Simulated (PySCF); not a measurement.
Run report: C3H7Cl, NMR shielding calculation

System: C3H7Cl (Propane, 2-chloro-).
Method: GIAO mPW1PW91/pcSseg-1 NMR shielding, non-relativistic, gas phase (PySCF 2.14.0).

The geometry comes from this level: GFN2-xTB, MD frame at 4050 fs, 450 K. Figures and captions count atoms from 1; the log counts them from 0 in places.

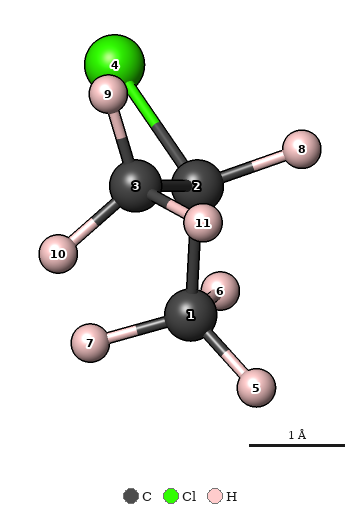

Figure 1. The input geometry (ball-and-stick view, seen at an oblique angle; atoms are numbered from 1 in the order of the input). Bond lengths as drawn: C–C 1.50 to 1.57 Å, C–Cl 1.87 Å and C–H 1.05 to 1.16 Å.

## Input file
```
{"job": {"kind": "nmr", "xc": "mPW1PW91", "basis": "pcSseg-1", "pop": false}, "charge": 0, "multiplicity": 1}
C     -6.041820     2.590861    -5.672412
C     -4.827741     2.941453    -4.858460
C     -3.573010     2.126154    -5.318520
Cl    -5.128198     2.604374    -3.041506
H     -6.166470     3.000082    -6.655544
H     -6.837829     3.100086    -5.074332
H     -6.281761     1.521356    -5.537455
H     -4.672091     4.094911    -4.864040
H     -2.841799     2.074961    -4.564274
H     -3.835548     1.142595    -5.705171
H     -3.050110     2.582468    -6.237209
```

The first line tells a small driver script what to run in PySCF; the rest is the geometry in Å.

Machine: 1 CPU thread, shared host.

Run as:
```bash
OMP_NUM_THREADS=1 python <driver script> task.json out
```

## What the program printed
```
coarse grid: 9224 points
cycle   1  E = -578.6237929051  dE =  5.916e-02  |g| = 3.569e-01  |ddm| = 2.634e+00
cycle   2  E = -578.6189246484  dE =  4.868e-03  |g| = 4.080e-01  |ddm| = 6.830e-01
cycle   3  E = -578.6580007159  dE = -3.908e-02  |g| = 4.748e-02  |ddm| = 3.442e-01
cycle   4  E = -578.6584437636  dE = -4.430e-04  |g| = 2.304e-02  |ddm| = 5.494e-02
cycle   5  E = -578.6585770067  dE = -1.332e-04  |g| = 4.069e-03  |ddm| = 2.326e-02
cycle   6  E = -578.6585813170  dE = -4.310e-06  |g| = 1.178e-03  |ddm| = 5.987e-03
final grid: 82976 points
cycle   7  E = -578.6818559870  dE = -2.297e-05  |g| = 4.667e-03  |ddm| = 1.638e-02
cycle   8  E = -578.6818535343  dE =  2.453e-06  |g| = 5.503e-03  |ddm| = 7.910e-03
cycle   9  E = -578.6818613013  dE = -7.767e-06  |g| = 6.950e-04  |ddm| = 4.738e-03
cycle  10  E = -578.6818613970  dE = -9.574e-08  |g| = 1.960e-04  |ddm| = 7.860e-04
cycle  11  E = -578.6818614063  dE = -9.212e-09  |g| = 3.599e-05  |ddm| = 1.676e-04
cycle  12  E = -578.6818614065  dE = -2.883e-10  |g| = 8.004e-06  |ddm| = 4.040e-05
```

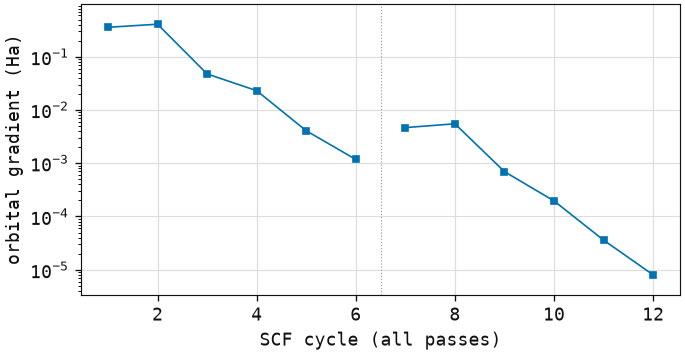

Figure 2. Convergence of the self-consistent field: orbital gradient against the SCF cycle. The dotted line marks the change from a coarse to the final integration grid. The first 6 cycles use a coarse grid, the final grid takes over at cycle 7, and the field converges after 12 cycles in all.

```
converged SCF energy = -578.6818614065

GIAO shielding tensors (ppm)
atom      isotropic    diamagn.    paramagn.     s11        s22        s33       span
  0 C      157.517     241.930     -84.413    139.392    150.349    182.810     43.418
  1 C      106.684     246.191    -139.507     60.457    106.215    153.381     92.924
  2 C      152.447     251.331     -98.884    131.139    138.594    187.608     56.469
  3 Cl     661.119    1153.619    -492.500    335.949    585.926   1061.483    725.534
  4 H       30.208      19.896      10.312     26.369     27.000     37.254     10.884
  5 H       29.218      23.077       6.140     24.044     28.807     34.803     10.760
  6 H       29.787      24.860       4.927     26.607     28.408     34.345      7.737
  7 H       25.680      29.879      -4.199     21.755     24.557     30.728      8.972
  8 H       30.632      36.606      -5.974     25.724     29.524     36.648     10.924
  9 H       30.019      34.435      -4.416     27.016     28.598     34.444      7.428
 10 H       28.843      29.061      -0.217     25.335     25.812     35.383     10.049
```

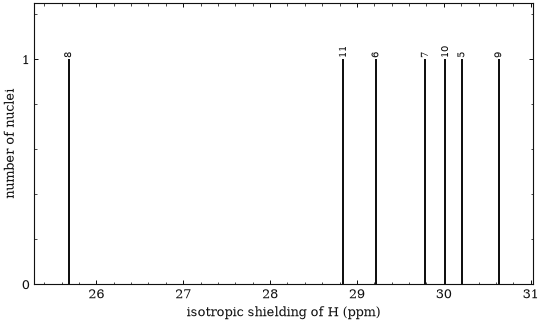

Figure 3. Isotropic shieldings of the hydrogen nuclei in this fixed geometry, labelled by atom number; shielding grows to the right, so chemical shift grows to the left. The least shielded is H8 (25.7 ppm), the most shielded H9 (30.6 ppm).

## Summary

```csv
quantity,value
outcome,converged
total energy,−578.681861 hartree
HOMO,−8.36 eV
LUMO,0.26 eV
dipole moment,2.37 D
"isotropic shielding, C",106.7 to 157.5 ppm
"isotropic shielding, Cl",661.1 ppm
"isotropic shielding, H",25.7 to 30.6 ppm
wall time,5.3 s
peak memory,0.52 GiB
```

Hardware: one thread of Arm Neoverse V1. The machine was shared with other jobs.
